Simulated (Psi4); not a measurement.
# PBE0/6-31G (density fitting, force field MMFF94) run of HNO3 (SMILES O=NOO)

Wanted: a structure relaxation of HNO3. The job is set up through a Python script.

The results are computed with Psi4 1.11.

**1. The molecule**

The species is HNO3 (5 atoms), typed as a singlet with charge 0. SMILES: `O=NOO`. Geometry: embedded from SMILES. The run starts from this shape.

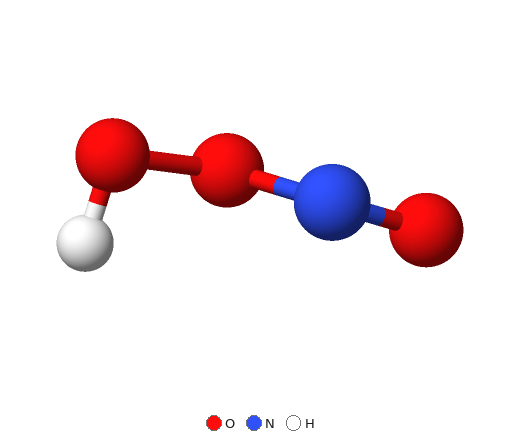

The structure, seen from a chosen angle (oxygen red, nitrogen blue, hydrogen white).

**2. A structure relaxation at PBE0/6-31G (density fitting, force field MMFF94)**

job.py

```python
import psi4
from rdkit import Chem
from rdkit.Chem import AllChem

psi4.set_memory('1600 MB')
psi4.set_num_threads(1)
psi4.core.set_output_file('psi4.out', False)

rd = Chem.AddHs(Chem.MolFromSmiles('O=NOO'))
AllChem.EmbedMolecule(rd, randomSeed=600)
AllChem.MMFFOptimizeMolecule(rd, maxIters=2000)
atoms = '\n'.join(Chem.MolToXYZBlock(rd).splitlines()[2:])
mol = psi4.geometry('0 1\n' + atoms + '\nsymmetry c1')

psi4.set_options({
    'basis': '6-31G',
    'reference': 'rks',
    'geom_maxiter': 60,
})

energy_value, wavefunction = psi4.optimize('pbe0', molecule=mol, return_wfn=True)
print(f'total energy {energy_value:.8f} hartree = {energy_value * 27.211386:.5f} eV')
print(mol.to_string(dtype='xyz', units='Angstrom'))
for k, v in sorted(psi4.core.scalar_variables().items()):
    print(f'{k:45s} {v:18.10f}')
```

On the command line:

```bash
$ python job.py
```

psi4.out:

```text
gradient() will perform analytic gradient computation.

   => Loading Basis Set <=

    Name: 6-31G
    Role: ORBITAL
    Keyword: BASIS

         ---------------------------------------------------------
                                   SCF
                              RKS Reference
                        1 Threads,   1525 MiB Core
         ---------------------------------------------------------

  ==> Geometry <==

    Molecular point group: c1
    Full point group: C1

    Geometry (in Angstrom), charge = 0, multiplicity = 1:

       Center              X                  Y                   Z               Mass
    ------------   -----------------  -----------------  -----------------  -----------------
         O            1.721237395658    -0.071619168971     0.080060155503    15.994914619570
         N            0.612225395658     0.471335831029     0.098128155503    14.003074004430
         O           -0.417933604342    -0.462644168971    -0.214862844497    15.994914619570
         O           -1.724814604342     0.131722831029    -0.008693844497    15.994914619570
         H           -1.816791604342    -0.160295168971     0.913967155503     1.007825032230

  Running in c1 symmetry.

[... 139 lines left out ...]
   @DF-RKS iter   3:  -280.39444812681063   -6.55366e-01   4.92095e-03 ADIIS/DIIS
[... 200 lines left out ...]
	   Step    Total Energy     Delta E     Max Force     RMS Force      Max Disp      RMS Disp   ~
[... 159 lines left out ...]
    VV10 Nonlocal Energy =                  0.0000000000000000
[... 228 lines left out ...]
    Final Occupation by Irrep:
[... 230 lines left out ...]
   @DF-RKS iter   6:  -280.41605760996026   -9.24876e-07   1.44126e-05 DIIS
[... 235 lines left out ...]
                           Total Energy        Delta E     RMS |[F,P]|
[... 53 lines left out ...]
 Dipole Z            :         -0.0318660            0.8136092            0.7817433
[... 222 lines left out ...]
    Two-Electron Energy =                 240.0746723956156643
[... 222 lines left out ...]
   @DF-RKS iter  10:  -280.41726299688656   -1.22213e-11   9.23961e-09 DIIS
[... 236 lines left out ...]
   @DF-RKS iter   4:  -280.41729659709063   -1.70640e-06   4.37852e-05 DIIS
[... 216 lines left out ...]
    Weights Tolerance      =       1.00E-15
[... 137 lines left out ...]
    Weights Tolerance      =       1.00E-15
[... 47 lines left out ...]
	                                 ==> Convergence Check <==

	Measures of convergence in internal coordinates in au.

	Criteria marked as inactive (o), active & met (*), and active & unmet ( ).

	----------------------------------------------------------------------------------------------
	   Step    Total Energy     Delta E     Max Force     RMS Force      Max Disp      RMS Disp
	----------------------------------------------------------------------------------------------
	  Convergence Criteria     1.00e-06 *    3.00e-04 *             o    1.20e-03 *             o
	----------------------------------------------------------------------------------------------
	     9    -280.41729875   -8.21e-07 *    1.86e-04 *    6.81e-05 o    9.07e-04 *    4.79e-04 o  ~
	----------------------------------------------------------------------------------------------

Next Geometry in Ang
	Fragment 1 (Ang)

	    O   1.7117859058  -0.0237339110  -0.0561126759
	    N   0.6597174691   0.4722829191   0.1621577291
	    O  -0.4523056960  -0.5585327180  -0.1472979219
	    O  -1.7083993807   0.1798847339   0.0071557166
	    H  -2.0461203426  -0.1777018527   0.8587021759

    Final optimized geometry and variables:
    Molecular point group: c1
    Full point group: C1

    Geometry (in Angstrom), charge = 0, multiplicity = 1:

    O            1.711894697728    -0.023598788792    -0.056381386309
    N            0.659783725041     0.472228250283     0.162240876072
    O           -0.452158858662    -0.558827780681    -0.147003036607
    O           -1.708413364946     0.180208428633     0.007254404108
    H           -2.046428243531    -0.177810938181     0.858494166449

[set-up sections that repeat, and orbital energies of the middle runs, are left out above]
```

Standard output:

```text
Some dependencies such as QCElemental have not yet finished migration to pydantic v2. If issues are encountered please downgrade pydantic or upgrade QCElemental as appropriate
	Energy ratio indicates iffy step.
	Intrafrag trust radius decreased to  0.125.
Optimizer: Optimization complete!
total energy -280.41729875 hartree = -7630.54336 eV
5
0 1 HNO3
O                     1.711894697728    -0.023598788792    -0.056381386309
N                     0.659783725041     0.472228250283     0.162240876072
O                    -0.452158858662    -0.558827780681    -0.147003036607
O                    -1.708413364946     0.180208428633     0.007254404108
H                    -2.046428243531    -0.177810938181     0.858494166449

CURRENT ENERGY                                   -280.4172987520
CURRENT REFERENCE ENERGY                         -280.4172987520
DD SOLVATION ENERGY                                 0.0000000000
DFT FUNCTIONAL TOTAL ENERGY                      -280.4172987520
DFT TOTAL ENERGY                                 -280.4172987520
DFT VV10 ENERGY                                     0.0000000000
DFT XC ENERGY                                     -24.6352197688
GRID ELECTRONS ALPHA                               15.9999993391
GRID ELECTRONS BETA                                15.9999993391
GRID ELECTRONS TOTAL                               31.9999986782
NUCLEAR REPULSION ENERGY                          113.6419773297
ONE-ELECTRON ENERGY                              -609.6092172434
OPTIMIZATION ITERATIONS                             9.0000000000
PCM POLARIZATION ENERGY                             0.0000000000
PE ENERGY                                           0.0000000000
SCF ITERATION ENERGY                             -280.4172987520
SCF ITERATIONS                                      9.0000000000
SCF TOTAL ENERGY                                 -280.4172987520
TWO-ELECTRON ENERGY                               240.1851609305
XC GRID RADIAL POINTS                              75.0000000000
XC GRID SPHERICAL POINTS                          302.0000000000
XC GRID TOTAL POINTS                           107548.0000000000
```

Run time: 16 s. Hardware: 1 thread of Intel Xeon 6975P-C (Granite Rapids), shared host; peak memory 0.39 GiB.

Step by step:

| step | energy from the first frame kept (eV) | largest force (eV/Å) |
| --- | --- | --- |
| 0 | 0.0000 | 2.6386 |
| 1 | -0.1413 | 1.4231 |
| 2 | -0.1435 | 1.3323 |
| 3 | -0.2062 | 0.8114 |
| 4 | -0.2340 | 0.4084 |
| 5 | -0.2368 | 0.2222 |
| 6 | -0.2390 | 0.1144 |
| 7 | -0.2400 | 0.0328 |
| 8 | -0.2400 | 0.0114 |

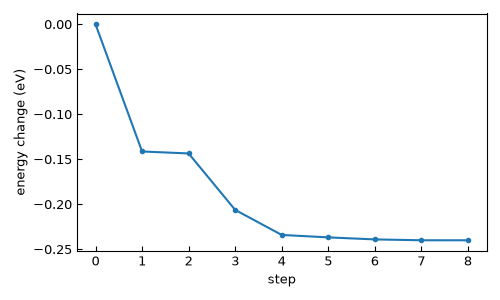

Energy along the run.

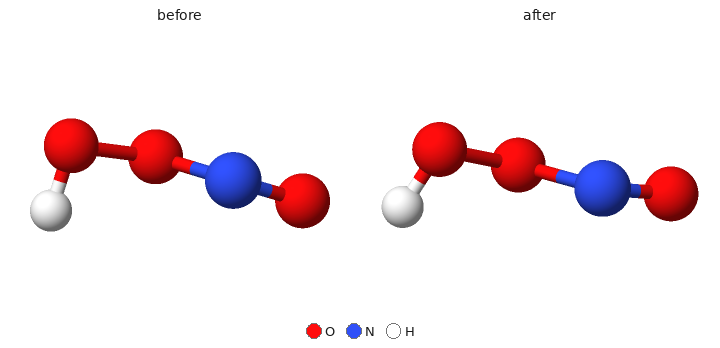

Before and after, at one scale.

After the run. Bond lengths: O1–N2 1.183 Å, N2–O3 1.548 Å, O3–O4 1.466 Å, O4–H5 0.983 Å. Angles: O1–N2–O3 108.8°, N2–O3–O4 105.0°, O3–O4–H5 101.7°.

**3. Summary of results**

Level: PBE0/6-31G (density fitting, force field MMFF94).

| quantity | value |
| --- | --- |
| total energy at the end | -280.41730 Eh |
| dipole moment | 2.18 D |
| HOMO energy | -8.28 eV |
| LUMO energy | -3.27 eV |
| HOMO–LUMO gap | 5.01 eV |

**Reading.** At the final geometry: Bond lengths: O1–N2 1.183 Å, N2–O3 1.548 Å, O3–O4 1.466 Å, O4–H5 0.983 Å. Angles: O1–N2–O3 108.8°, N2–O3–O4 105.0°, O3–O4–H5 101.7°. The optimisation took 9 steps and changed the energy by -0.240 eV.
